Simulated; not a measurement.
## C₃H₄BrCl: nudged elastic band

C₃H₄BrCl, computed with RKS r2SCAN-D4/def2-SVP.

It belongs to a series of runs on one base structure; here: band between the two ends. Figures and captions count atoms from 1; the log counts them from 0 in places.

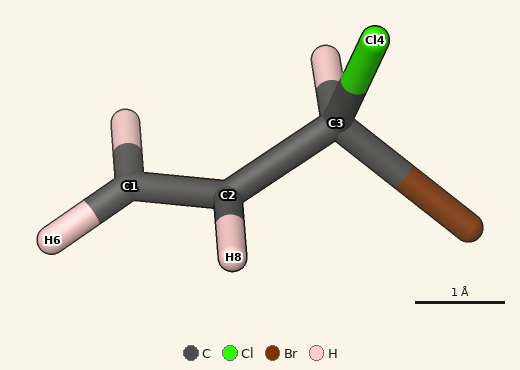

**Figure 1.** The structure as given in the input (stick view, seen at a tilt; atoms are numbered from 1 in the order of the input). Bond lengths as drawn: Br–C 1.98 Å, C–C 1.34 to 1.48 Å, C–Cl 1.79 Å and C–H 1.09 to 1.10 Å.

The input:
```yaml
crystal:
  periodic: [false, false, false]
  atoms:
    - { symbol: C, position_ang: [0.035098, 0.619794, 1.32845] }
    - { symbol: C, position_ang: [-0.499524, 0.017904, 0.26012] }
    - { symbol: C, position_ang: [0.314079, -0.428974, -0.896635] }
    - { symbol: Cl, position_ang: [0.091612, -2.181408, -1.191208] }
    - { symbol: Br, position_ang: [-0.186808, 0.60177, -2.506414] }
    - { symbol: H, position_ang: [-0.58944, 0.938485, 2.167248] }
    - { symbol: H, position_ang: [1.110798, 0.815611, 1.397622] }
    - { symbol: H, position_ang: [-1.575398, -0.178028, 0.187259] }
    - { symbol: H, position_ang: [1.387982, -0.251353, -0.763743] }
basis:
  gaussian: { orbitals: def2-SVP }
hamiltonian:
  xc: r2scan
  dispersion: d4
neb:
  order_check: false
  images: 7
  f_tol: 0.03
  max_iterations: 60
  final_atoms:
    - { symbol: C, position_ang: [0.39039854, 0.18771221, 1.15470409] }
    - { symbol: C, position_ang: [-0.36209409, 0.35058474, -0.12216842] }
    - { symbol: C, position_ang: [-0.22252112, -0.40143594, -1.22383657] }
    - { symbol: Cl, position_ang: [0.88647133, -1.72643754, -1.35305498] }
    - { symbol: Br, position_ang: [-1.24554847, -0.08645003, -2.78722995] }
    - { symbol: H, position_ang: [-0.30514143, 0.01756928, 1.99405013] }
    - { symbol: H, position_ang: [0.95171574, 1.10739249, 1.39254914] }
    - { symbol: H, position_ang: [-1.10201394, 1.15608333, -0.18269882] }
    - { symbol: H, position_ang: [1.09713244, -0.65121754, 1.11038438] }
  initial_path:
    images:
      - { positions_ang: [[0.035098, 0.619794, 1.32845], [-0.499524, 0.017904, 0.26012], [0.314079, -0.428974, -0.896635], [0.091612, -2.181408, -1.191208], [-0.186808, 0.60177, -2.506414], [-0.58944, 0.938485, 2.167248], [1.110798, 0.815611, 1.397622], [-1.575398, -0.178028, 0.187259], [1.387982, -0.251353, -0.763743]] }
      - { positions_ang: [[0.07486518, 0.60277111, 1.30267631], [-0.47667652, 0.01463317, 0.23066299], [0.31563216, -0.43303236, -0.94134761], [0.11367834, -2.17743365, -1.22749661], [-0.21479177, 0.58720282, -2.53407757], [-0.56028416, 0.93143455, 2.13996211], [1.14238602, 0.81066806, 1.36985033], [-1.54189066, -0.1706868, 0.17356934], [1.23548041, -0.21175588, -0.53110031]] }
      - { positions_ang: [[0.11463235, 0.58574821, 1.27690263], [-0.45382903, 0.01136234, 0.20120598], [0.31718532, -0.43709072, -0.98606021], [0.13574469, -2.17345931, -1.26378522], [-0.24277554, 0.57263563, -2.56174114], [-0.53112832, 0.92438409, 2.11267623], [1.17397404, 0.80572512, 1.34207867], [-1.50838333, -0.1633456, 0.15987968], [1.08297883, -0.17215876, -0.29845762]] }
      - { positions_ang: [[0.15439953, 0.56872532, 1.25112894], [-0.43098155, 0.00809151, 0.17174896], [0.31873848, -0.44114909, -1.03077282], [0.15781103, -2.16948496, -1.30007382], [-0.27075932, 0.55806845, -2.58940471], [-0.50197248, 0.91733364, 2.08539034], [1.20556206, 0.80078218, 1.314307], [-1.47487599, -0.15600441, 0.14619003], [0.93047724, -0.13256163, -0.06581493]] }
      - { positions_ang: [[0.1941667, 0.55170242, 1.22535526], [-0.40813407, 0.00482068, 0.14229195], [0.32029164, -0.44520745, -1.07548542], [0.17987737, -2.16551062, -1.33636243], [-0.29874309, 0.54350126, -2.61706828], [-0.47281664, 0.91028319, 2.05810445], [1.23715009, 0.79583924, 1.28653534], [-1.44136866, -0.14866321, 0.13250037], [0.77797566, -0.09296451, 0.16682776]] }
      - { positions_ang: [[0.24322466, 0.46070487, 1.20769247], [-0.39662407, 0.09126169, 0.07617686], [0.18458845, -0.43426457, -1.11257321], [0.35652586, -2.05574235, -1.34053557], [-0.53544443, 0.38601344, -2.6596087], [-0.43089784, 0.68710471, 2.04209087], [1.1657915, 0.87372755, 1.31303879], [-1.35652998, 0.17752343, 0.05370057], [0.85776485, -0.23252777, 0.40271692]] }
      - { positions_ang: [[0.29228262, 0.36970732, 1.19002967], [-0.38511408, 0.17770271, 0.01006177], [0.04888526, -0.42332169, -1.149661], [0.53317435, -1.94597408, -1.3447087], [-0.77214578, 0.22852562, -2.70214912], [-0.38897904, 0.46392623, 2.02607729], [1.09443291, 0.95161587, 1.33954224], [-1.2716913, 0.50371006, -0.02509923], [0.93755405, -0.37209102, 0.63860607]] }
      - { positions_ang: [[0.34134058, 0.27870976, 1.17236688], [-0.37360408, 0.26414373, -0.05605333], [-0.08681793, -0.41237882, -1.18674879], [0.70982284, -1.83620581, -1.34888184], [-1.00884712, 0.07103779, -2.74468954], [-0.34706024, 0.24074776, 2.01006371], [1.02307432, 1.02950418, 1.36604569], [-1.18685262, 0.82989669, -0.10389903], [1.01734324, -0.51165428, 0.87449523]] }
      - { positions_ang: [[0.39039854, 0.18771221, 1.15470409], [-0.36209409, 0.35058474, -0.12216842], [-0.22252112, -0.40143594, -1.22383657], [0.88647133, -1.72643754, -1.35305498], [-1.24554847, -0.08645003, -2.78722995], [-0.30514143, 0.01756928, 1.99405013], [0.95171574, 1.10739249, 1.39254914], [-1.10201394, 1.15608333, -0.18269882], [1.09713244, -0.65121754, 1.11038438]] }
```

Run on 2 threads of AMD EPYC (Zen 5), 16 GiB of memory available, shared host.

Run as:
```bash
dft run input.yaml --threads 2 --pin off --max-ram 3072MiB --backend cpu --events-out ev --progress --plain --runs-dir out
```

What the program printed:
```
Engine: dft, x86_64-unknown-linux-gnu
Functional definition: r2SCAN
  parameter k0 = 0.174
  parameter k1 = 0.065
  parameter a1 = 4.9479
  exchange = r2scan_x(k0 = k0, k1 = k1, a1 = a1)
  correlation = r2scan_c
1246 factors; their error is unknown
mean field evaluation 1: about -85720.8591 eV, gradient 4.7e1 eV
mean field evaluation 2: about -85713.0451 eV, gradient 6.9e1 eV
mean field evaluation 4: about -85726.7538 eV, gradient 5.1e0 eV
mean field evaluation 8: about -85726.8178 eV, gradient 7.6e-2 eV
mean field evaluation 16: about -85726.7158 eV, gradient 1.1e-4 eV
mean field -85726.71577004 eV, -3150.3986968940 hartree, gradient 3.3e-5 eV, S^2 0.000000; 0 other end points of the search recorded, 0 dependent functions left out
the calculation of the forces begins
reference -85726.71577790 eV, -3150.3986971828 hartree; 37, 37 occupied and 75, 75 virtual orbitals, 1246 factors
1246 factors; their error is unknown
mean field evaluation 32: about -85726.8980 eV, gradient 1.9e-3 eV
mean field -85726.89802160 eV, -3150.4053945154 hartree, gradient 1.7e-5 eV, S^2 0.000000; 0 other end points of the search recorded, 0 dependent functions left out
[... from here on the field's lines of each further geometry are left out, up to the last ...]
NEB iter   1: max|band force component| = 8.300e0 eV/Å  barrier→ = 6.1657 eV  barrier← = 6.3473 eV  Δτ_max = 0.1966 Å  (272 SCF iters)
NEB iter   2: max|band force component| = 4.059e0 eV/Å  barrier→ = 4.6463 eV  barrier← = 4.8279 eV  Δτ_max = 0.1989 Å  (241 SCF iters)
NEB iter   3: max|band force component| = 2.965e0 eV/Å  barrier→ = 3.5600 eV  barrier← = 3.7416 eV  Δτ_max = 0.1955 Å  (244 SCF iters)
NEB iter   4: max|band force component| = 1.292e0 eV/Å  barrier→ = 3.0154 eV  barrier← = 3.1970 eV  Δτ_max = 0.1921 Å  (229 SCF iters)
NEB iter   5: max|band force component| = 1.127e0 eV/Å  barrier→ = 3.7521 eV  barrier← = 3.9337 eV  Δτ_max = 0.1993 Å  (233 SCF iters)
NEB iter   6: max|band force component| = 1.056e0 eV/Å  barrier→ = 3.6104 eV  barrier← = 3.7920 eV  Δτ_max = 0.2000 Å  (231 SCF iters)
NEB iter   7: max|band force component| = 1.720e0 eV/Å  barrier→ = 3.2282 eV  barrier← = 3.4098 eV  Δτ_max = 0.0953 Å  (229 SCF iters)
NEB iter   8: max|band force component| = 2.496e0 eV/Å  barrier→ = 3.1042 eV  barrier← = 3.2858 eV  CI = image 4  Δτ_max = 0.1006 Å  (226 SCF iters)
NEB iter   9: max|band force component| = 1.360e0 eV/Å  barrier→ = 3.4733 eV  barrier← = 3.6549 eV  CI = image 4  Δτ_max = 0.1207 Å  (229 SCF iters)
NEB iter  10: max|band force component| = 6.047e-1 eV/Å  barrier→ = 3.5695 eV  barrier← = 3.7511 eV  CI = image 4  Δτ_max = 0.0588 Å  (227 SCF iters)
NEB iter  11: max|band force component| = 2.446e-1 eV/Å  barrier→ = 3.5588 eV  barrier← = 3.7404 eV  CI = image 4  Δτ_max = 0.0094 Å  (222 SCF iters)
NEB iter  12: max|band force component| = 1.093e-1 eV/Å  barrier→ = 3.5557 eV  barrier← = 3.7373 eV  CI = image 4  Δτ_max = 0.0084 Å  (237 SCF iters)
NEB iter  13: max|band force component| = 6.808e-2 eV/Å  barrier→ = 3.5550 eV  barrier← = 3.7366 eV  CI = image 4  Δτ_max = 0.0028 Å  (216 SCF iters)
the calculation of the forces begins
reference -85726.74844601 eV, -3150.3998977137 hartree; 37, 37 occupied and 75, 75 virtual orbitals, 1246 factors
1246 factors; their error is unknown
mean field evaluation 960: about -85723.2625 eV, gradient 3.8e-2 eV
mean field -85723.15947799 eV, -3150.2680055717 hartree, gradient 2.6e-5 eV, S^2 0.000000; 1 other end points of the search recorded, 0 dependent functions left out
the calculation of the forces begins
reference -85723.15948594 eV, -3150.2680058638 hartree; 37, 37 occupied and 75, 75 virtual orbitals, 1246 factors
NEB iter  14: max|band force component| = 2.406e-2 eV/Å  barrier→ = 3.5548 eV  barrier← = 3.7364 eV  CI = image 4  Δτ_max = 0.0000 Å  (413 SCF iters)
```

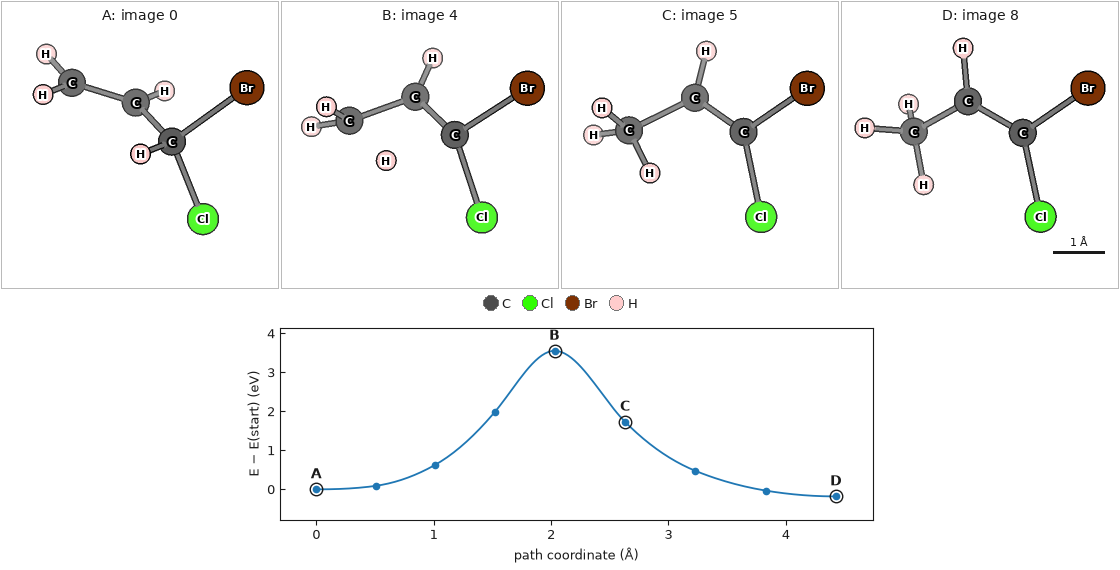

**Figure 2.** Images of the last band (counted from 0; ball-and-stick, seen at a tilt) above the energy along the path; the line is a cubic interpolation that uses the forces. The highest image is number 4, 3.555 eV above the start and 3.736 eV above the end (the climbing image); the end lies 0.182 eV below the start. The path is 4.43 Å long. The band converged in 14 iterations.

```
Total energy: -85723.21788678 eV, -3150.2701520553 hartree
Atom 0 at     0.214647     0.337362     1.156723 Å, force    -0.003015    -0.003808    -0.010192 eV/Å
Atom 1 at    -0.694378     0.208516     0.077579 Å, force     0.024188    -0.012953    -0.005070 eV/Å
Atom 2 at     0.114176    -0.342431    -0.952854 Å, force    -0.022946     0.021490     0.009212 eV/Å
Atom 3 at     0.386579    -2.111226    -1.007243 Å, force     0.001821    -0.005844     0.004198 eV/Å
Atom 4 at    -0.162011     0.332741    -2.757068 Å, force     0.002119    -0.001825     0.003797 eV/Å
Atom 5 at    -0.073662     0.170767     2.210314 Å, force     0.000538     0.000093     0.000725 eV/Å
Atom 6 at     0.993965     1.108604     1.059152 Å, force    -0.001534    -0.001686     0.001022 eV/Å
Atom 7 at    -1.758727     0.471469     0.024796 Å, force     0.001254     0.001260    -0.004014 eV/Å
Atom 8 at     1.067809    -0.222001     0.171300 Å, force    -0.002424     0.003274     0.000321 eV/Å
Dipole moment:    -0.056639     0.240034     0.494127 e Å
this run last wrote the band of iteration 14 to [file]
```

The last band as extended XYZ (Å, eV, eV/Å):
```
9
Properties=species:S:1:pos:R:3:forces:R:3 image=0 energy=-85726.77271
C     0.0351    0.6198    1.3284    0.0047  -0.0041  -0.0080
C    -0.4995    0.0179    0.2601    0.0038   0.0022   0.0052
C     0.3141   -0.4290   -0.8966   -0.0083   0.0017  -0.0070
Cl    0.0916   -2.1814   -1.1912    0.0000  -0.0029   0.0030
Br   -0.1868    0.6018   -2.5064    0.0006   0.0001   0.0005
H    -0.5894    0.9385    2.1672    0.0041   0.0021   0.0033
H     1.1108    0.8156    1.3976   -0.0100  -0.0013   0.0030
H    -1.5754   -0.1780    0.1873   -0.0041  -0.0005  -0.0013
H     1.3880   -0.2514   -0.7637    0.0092   0.0028   0.0013
9
Properties=species:S:1:pos:R:3:forces:R:3 image=1 energy=-85726.68252
C     0.0375    0.5524    1.3220   -0.0045   0.0395   0.0415
C    -0.5740    0.1080    0.2181    0.0686  -0.0495   0.0308
C     0.2793   -0.3542   -0.9048    0.0371  -0.0256  -0.0141
Cl    0.2095   -2.1480   -1.0251   -0.0653  -0.0149  -0.0511
Br   -0.1693    0.4564   -2.6327   -0.0697   0.0757   0.0502
H    -0.4800    0.7422    2.2635   -0.1684   0.2518  -0.0434
H     1.1222    0.7036    1.3081    0.0331  -0.1246   0.1674
H    -1.6615   -0.0079    0.1333    0.0808  -0.1490   0.0308
H     1.3248   -0.0986   -0.6999    0.0882  -0.0034  -0.2122
9
Properties=species:S:1:pos:R:3:forces:R:3 image=2 energy=-85726.13935
C     0.0498    0.5097    1.2819   -0.1610   0.2232   0.1846
C    -0.6482    0.1554    0.1887    0.1261  -0.0924   0.1576
C     0.2420   -0.3233   -0.8939    0.0763   0.0108  -0.0204
Cl    0.2769   -2.1306   -0.9804   -0.3016  -0.0143   0.0330
Br   -0.1062    0.3870   -2.6812    0.0988   0.1716   0.1269
H    -0.3084    0.4810    2.3081   -0.5248   0.6857   0.1280
H     1.0904    0.8266    1.1412    0.1976  -0.6152   0.2864
H    -1.7429    0.1399    0.1075    0.1116  -0.5953   0.1485
H     1.2350   -0.0920   -0.4893    0.3771   0.2257  -1.0446
9
Properties=species:S:1:pos:R:3:forces:R:3 image=3 energy=-85724.78014
C     0.1012    0.4429    1.2320   -0.8298   0.7315   0.5729
C    -0.6848    0.1859    0.1450    0.0994  -0.0907   0.4613
C     0.2182   -0.3228   -0.8898    0.7584   0.1683   0.4826
Cl    0.3453   -2.1282   -0.9959   -0.5177  -0.1566   0.0534
Br   -0.1291    0.3477   -2.7150    0.4097   0.1943   0.3117
H    -0.1609    0.2821    2.2723   -0.7243   0.7810   0.4575
H     1.0422    0.9882    1.0642    0.4389  -1.0346   0.1094
H    -1.7716    0.3218    0.0649   -0.0409  -0.8896   0.2224
H     1.1278   -0.1638   -0.1949    0.4062   0.2963  -2.6711
9
Properties=species:S:1:pos:R:3:forces:R:3 image=4 energy=-85723.21788
C     0.2146    0.3374    1.1567   -0.0030  -0.0038  -0.0102
C    -0.6944    0.2085    0.0776    0.0242  -0.0130  -0.0051
C     0.1142   -0.3424   -0.9529   -0.0229   0.0215   0.0092
Cl    0.3866   -2.1112   -1.0072    0.0018  -0.0058   0.0042
Br   -0.1620    0.3327   -2.7571    0.0021  -0.0018   0.0038
H    -0.0737    0.1708    2.2103    0.0005   0.0001   0.0007
H     0.9940    1.1086    1.0592   -0.0015  -0.0017   0.0010
H    -1.7587    0.4715    0.0248    0.0013   0.0013  -0.0040
H     1.0678   -0.2220    0.1713   -0.0024   0.0033   0.0003
9
Properties=species:S:1:pos:R:3:forces:R:3 image=5 energy=-85725.03822
C     0.3186    0.2607    1.1129    0.5502  -0.3692  -0.2458
C    -0.6642    0.2165    0.0143    0.1620  -0.0056  -0.3456
C    -0.1219   -0.4009   -1.0765   -1.2937  -0.3234  -0.6741
Cl    0.4921   -2.0413   -1.0295    0.7038   0.3740  -0.0717
Br   -0.2548    0.3110   -2.8176   -0.5466  -0.1978  -0.3372
H    -0.0060    0.0782    2.1576    0.3748  -0.4643  -0.2941
H     0.8969    1.2008    1.0868   -0.5918   0.5906   0.1180
H    -1.6706    0.6537   -0.0176    0.4547   0.8962  -0.2381
H     1.0984   -0.3250    0.5523    0.1866  -0.5004   2.0886
9
Properties=species:S:1:pos:R:3:forces:R:3 image=6 energy=-85726.29734
C     0.3499    0.2233    1.1226    0.0454  -0.0598   0.0239
C    -0.5952    0.2271   -0.0308    0.1387  -0.0011  -0.1150
C    -0.2493   -0.4488   -1.1447   -0.2499  -0.1120  -0.1472
Cl    0.6256   -1.9517   -1.1038    0.3781   0.1998  -0.1405
Br   -0.5297    0.2282   -2.8834   -0.5648  -0.2109  -0.1489
H    -0.0341    0.0105    2.1315   -0.0988  -0.1333  -0.0571
H     0.8262    1.2221    1.1456   -0.2115   0.0829   0.1351
H    -1.4634    0.8956   -0.0788    0.4296   0.4718  -0.1633
H     1.1583   -0.4524    0.8246    0.1332  -0.2374   0.6129
9
Properties=species:S:1:pos:R:3:forces:R:3 image=7 energy=-85726.80499
C     0.3740    0.1993    1.1432    0.0059  -0.0126   0.0219
C    -0.4775    0.2851   -0.0779    0.0956   0.0413  -0.0498
C    -0.2609   -0.4419   -1.1855    0.0126  -0.0026  -0.0356
Cl    0.7252   -1.8689   -1.2109    0.1362   0.0826  -0.0854
Br   -0.9017    0.0864   -2.8838   -0.2987  -0.1385  -0.0074
H    -0.1593   -0.0205    2.0813   -0.1337  -0.0260  -0.0445
H     0.8577    1.1844    1.2689   -0.0083  -0.0159   0.1165
H    -1.2358    1.0737   -0.1458    0.1828   0.1281  -0.0755
H     1.1667   -0.5438    0.9931    0.0077  -0.0564   0.1598
9
Properties=species:S:1:pos:R:3:forces:R:3 image=8 energy=-85726.95430
C     0.3904    0.1877    1.1547   -0.0006   0.0000  -0.0011
C    -0.3621    0.3506   -0.1222    0.0006  -0.0005  -0.0004
C    -0.2225   -0.4014   -1.2238    0.0003  -0.0019  -0.0005
Cl    0.8865   -1.7264   -1.3531    0.0000  -0.0003  -0.0002
Br   -1.2455   -0.0864   -2.7872   -0.0002   0.0006   0.0000
H    -0.3051    0.0176    1.9941   -0.0003  -0.0005   0.0003
H     0.9517    1.1074    1.3925   -0.0002   0.0007   0.0003
H    -1.1020    1.1561   -0.1827   -0.0005   0.0017   0.0009
H     1.0971   -0.6512    1.1104    0.0008   0.0002   0.0007
```

Summary:

```json
{"quantity": "outcome", "value": "converged"}
{"quantity": "highest image above the start", "value": "3.555 eV"}
{"quantity": "highest image above the end", "value": "3.736 eV"}
{"quantity": "wall time", "value": "2.3 min (CPU time 4.4 min)"}
{"quantity": "peak memory", "value": "0.2 GiB"}
```

Notes:

Whether the highest image is a saddle point, and of what order, was not checked.
